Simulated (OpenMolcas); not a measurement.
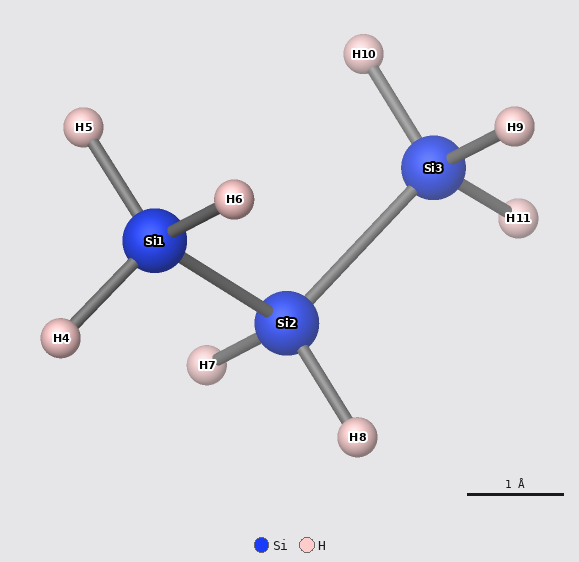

*The structure as given in the input (ball-and-stick view, seen at a tilt; atoms are numbered from 1 in the order of the input).*

Bond lengths as drawn: H–Si 1.49 Å and Si–Si 2.34 Å.

**Run report: Si3H8, single-point calculation (part 1 of 2)**

- system: Si3H8
- method: RI-MP2/cc-pVTZ, RHF (OpenMolcas 26.06)

The geometry comes from this level: PBE0-D4/def2-TZVP.

## Output
```
--- Start Module: gateway ---

                                              &GATEWAY

                       available to each process: 1.9 GB of memory, 1 thread

 Basis Set     1 Label: SI.CC-PVTZ
 Basis set is read from library:.
 basistype.tbl is not found

 Basis Set     2 Label: H.CC-PVTZ
 Basis set is read from library:.
 basistype.tbl is not found

++    Symmetry information:
      ---------------------

                    Character Table for C1

                             E
                    a        1  x, y, xy, Rz, z, xz, Ry, yz, Rx, I
--

++    Basis set information:
      ----------------------

      Basis set label: SI.CC-PVTZ.........

      Electronic valence basis set:
      ------------------
      Associated Effective Charge  14.000000 au
      Associated Actual Charge     14.000000 au
      Nuclear Model: Point charge

      Shell  nPrim  nBasis  Cartesian Spherical Contaminant
         s      15       5        X
         p       9       4        X
         d       2       2                 X
         f       1       1                 X

      Basis set label: H.CC-PVTZ.........

      Electronic valence basis set:
      ------------------
      Associated Effective Charge   1.000000 au
      Associated Actual Charge      1.000000 au
      Nuclear Model: Point charge

      Shell  nPrim  nBasis  Cartesian Spherical Contaminant
         s       5       3        X
         p       2       2        X
         d       1       1                 X
--

++    Molecular structure info:
      -------------------------

                    ************************************************
                    **** Cartesian Coordinates / bohr, angstrom ****
                    ************************************************

     Center  Label                x              y              z                     x              y              z
        1      SI1             -2.442603       2.582745      -0.992616             -1.292570       1.366730      -0.525270
        2      SI2             -0.874131      -1.525576      -0.559964             -0.462570      -0.807300      -0.296320
        3      SI3              3.083901      -1.463404       1.403594              1.631930      -0.774400       0.742750
        4      H4              -4.962137       2.584616      -2.239552             -2.625850       1.367720      -1.185120
        5      H5              -0.669020       4.120434      -2.539924             -0.354030       2.180440      -1.344070
        6      H6              -2.688211       3.779622       1.539446             -1.422540       2.000090       0.814640
        7      H7              -0.648932      -2.721508      -3.099453             -0.343400      -1.440160      -1.640160
        8      H8              -2.665232      -3.062868       0.975836             -1.410380      -1.620800       0.516390
        9      H9               2.864730      -0.292794       3.950340              1.515950      -0.154940       2.090430
       10      H10              4.882712       0.060055      -0.128596              2.583820       0.031780      -0.068050
       11      H11              4.118866      -4.061324       1.690870              2.179610      -2.149160       0.894770

                    ***************************************
                    *    InterNuclear Distances / bohr    *
                    ***************************************

               1 SI1           2 SI2           3 SI3           4 H4            5 H5            6 H6
    1 SI1      0.000000
    2 SI2      4.418778        0.000000
    3 SI3      7.256404        4.418760        0.000000
    4 H4       2.811210        6.035437        9.715848        0.000000
    5 H5       2.811449        5.986631        7.798397        4.569444        0.000000
    6 H6       2.811437        5.986947        7.799042        4.569421        4.564488        0.000000
    7 H7       5.982568        2.816021        5.982834        6.891888        6.864813        8.242739
    8 H8       5.983086        2.816024        5.982791        6.892646        8.242892        6.865702
    9 H9       7.801880        5.986792        2.811455       10.385284        8.607410        7.296036
   10 H10      7.795559        5.986781        2.811451       10.380299        7.288546        8.598629
   11 H11      9.715845        6.035419        2.811204       11.919789       10.380975       10.384588

               7 H7            8 H8            9 H9           10 H10          11 H11
    7 H7       0.000000
    8 H8       4.559602        0.000000
    9 H9       8.242819        6.863051        0.000000
   10 H10      6.867472        8.242808        4.564479        0.000000
   11 H11      6.890153        6.894358        4.569450        4.569429        0.000000

                    *******************************************
                    *    InterNuclear Distances / angstrom    *
                    *******************************************

               1 SI1           2 SI2           3 SI3           4 H4            5 H5            6 H6
    1 SI1      0.000000
    2 SI2      2.338317        0.000000
    3 SI3      3.839924        2.338307        0.000000
    4 H4       1.487629        3.193816        5.141406        0.000000
    5 H5       1.487755        3.167989        4.126734        2.418046        0.000000
    6 H6       1.487749        3.168156        4.127075        2.418034        2.415423        0.000000
    7 H7       3.165839        1.490174        3.165979        3.647030        3.632702        4.361870
    8 H8       3.166113        1.490176        3.165957        3.647431        4.361951        3.633173
    9 H9       4.128577        3.168074        1.487758        5.495655        4.554845        3.860896
   10 H10      4.125232        3.168068        1.487756        5.493018        3.856933        4.550198
   11 H11      5.141404        3.193806        1.487625        6.307680        5.493375        5.495287

               7 H7            8 H8            9 H9           10 H10          11 H11
    7 H7       0.000000
    8 H8       2.412838        0.000000
    9 H9       4.361912        3.631770        0.000000
   10 H10      3.634110        4.361906        2.415419        0.000000
   11 H11      3.646112        3.648337        2.418049        2.418038        0.000000

                    **************************************
                    *    Valence Bond Angles / degree    *
                    **************************************
                          Atom centers                 Phi
                      4 H4       1 SI1      5 H5       108.72
                      4 H4       1 SI1      6 H6       108.72
                      5 H5       1 SI1      6 H6       108.54
                      7 H7       2 SI2      8 H8       108.11
                      9 H9       3 SI3     10 H10      108.54
                      9 H9       3 SI3     11 H11      108.72
                     10 H10      3 SI3     11 H11      108.72
--

            Nuclear Potential Energy            193.11783707 au

--- Stop Module: gateway /rc=_RC_ALL_IS_WELL_ ---

--- Start Module: seward ---

                                              &SEWARD

                       available to each process: 1.9 GB of memory, 1 thread

               SEWARD will generate:
                  Multipole Moment integrals up to order  2
                  Kinetic Energy integrals
                  Nuclear Attraction integrals (point charge)
                  One-Electron Hamiltonian integrals
                  Velocity integrals
                  Orbital angular momentum around ( -0.0683  -0.1191  -0.0437 )
                  Velocity quadrupole around ( -0.0683  -0.1191  -0.0437 )
                  RI decomposed two-electron repulsion integrals stored Cholesky style
                   - acCD auxiliary basis
                   - CD Threshold:   1.00E-04

                   Integrals are discarded if absolute value <: 1.00E-14
                   Integral cutoff threshold is set to       <: 1.00E-16

            Nuclear Potential Energy            193.11783707 au

      Basis set specifications :
      Symmetry species         a
      Basis functions          214

--- Stop Module: seward /rc=_RC_ALL_IS_WELL_ ---
--- Module seward spent 7 seconds ---

--- Start Module: scf ---

                                                &SCF

                       available to each process: 1.9 GB of memory, 1 thread

++    Input section:
      --------------

      Header of the integral files:

      Cartesian coordinates in angstrom:
      -----------------------------------------------------
      No.  Label        X            Y            Z
      -----------------------------------------------------
       1   SI1       -1.29257000   1.36673000  -0.52527000
       2   SI2       -0.46257000  -0.80730000  -0.29632000
       3   SI3        1.63193000  -0.77440000   0.74275000
       4   H4        -2.62585000   1.36772000  -1.18512000
       5   H5        -0.35403000   2.18044000  -1.34407000
       6   H6        -1.42254000   2.00009000   0.81464000
       7   H7        -0.34340000  -1.44016000  -1.64016000
       8   H8        -1.41038000  -1.62080000   0.51639000
       9   H9         1.51595000  -0.15494000   2.09043000
      10   H10        2.58382000   0.03178000  -0.06805000
      11   H11        2.17961000  -2.14916000   0.89477000
      -----------------------------------------------------
      Nuclear repulsion energy =  193.11783707
--

++    Orbital specifications:
      -----------------------

      Symmetry species               1
                                     a
      Frozen orbitals                0
      Occupied orbitals             25
      Secondary orbitals           189
      Deleted orbitals               0
      Total number of orbitals     214
      Number of basis functions    214
--

      Molecular charge                           0.000

++    Optimization specifications:
      ----------------------------

      SCF Algorithm: LK-RI/DF
      LK screening threshold:                     4.50E-02
      Local-Exchange (LK) algorithm.
       - the density matrix is decomposed
      The actual AO density is used
      Number of density matrices in core                 5
      Maximum number of NDDO SCF iterations            400
      Maximum number of HF SCF iterations              400
      Threshold for SCF energy change             1.00E-09
      Threshold for density matrix                1.00E-04
      Threshold for Fock matrix                   1.50E-04
      Threshold for linear dependence             1.00E-09
      Threshold at which DIIS is turned on        1.50E-01
      Maximum depth in the DIIS procedure                5
      Maximum depth in the BFGS Hessian update          30
      Threshold at which QNR/C2DIIS is turned on  7.50E-02
      Threshold for Norm(delta) (QNR/C2DIIS)      1.00E-03
      All orbitals punched on: SCFORB
--

      Input vectors read from INPORB
      Orbital file label: *Guess orbitals

++ Convergence information
                                   SCF        iterations: Energy and convergence statistics
```

Cost: the OpenMolcas run behind this (11 atoms in its input) took 22 s of wall time on one thread of Arm Neoverse V1. The command was `pymolcas job.inp > job.log`. The host was shared with other jobs.
